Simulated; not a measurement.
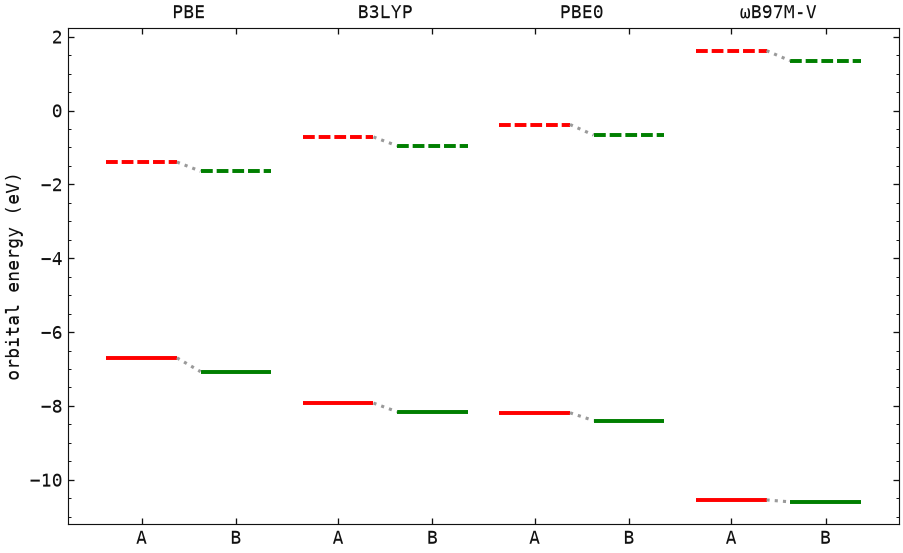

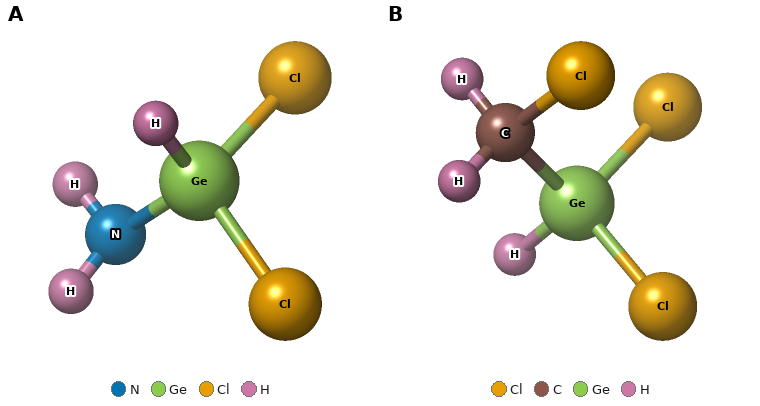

One change: A, GeNH₃Cl₂ (SMILES [NH2][GeH]([Cl])[Cl]), becomes B, CH₃Cl₃Ge (SMILES Cl[CH2][GeH]([Cl])[Cl]). NH₂ on Ge is replaced by CH₂Cl (bound through C). HOMO (solid) and LUMO (dashed) computed in def2-TZVPP at PBE0-D4/def2-TZVP geometries, both minima by their frequencies, gas phase. Empty levels above zero depend strongly on the basis.

Question: What does the change do to HOMO and LUMO?

Answer: PBE: the HOMO falls by 0.37 eV, the LUMO falls by 0.25 eV, and the separation goes from 5.30 to 5.43 eV. B3LYP: the HOMO falls by 0.23 eV, the LUMO falls by 0.24 eV, and the separation goes from 7.21 to 7.20 eV. PBE0: the HOMO falls by 0.21 eV, the LUMO falls by 0.29 eV, and the separation goes from 7.81 to 7.73 eV. ωB97M-V: the HOMO falls by 0.05 eV, the LUMO falls by 0.27 eV, and the separation goes from 12.17 to 11.95 eV.

Question: Do the functionals agree on the effect?

Answer: They agree on the direction for both levels; the HOMO shift lies between −0.37 and −0.05 eV and the LUMO shift between −0.29 and −0.24 eV, while the separations themselves differ by up to 6.9 eV between functionals.

Caveats: one conformer of each flexible molecule.
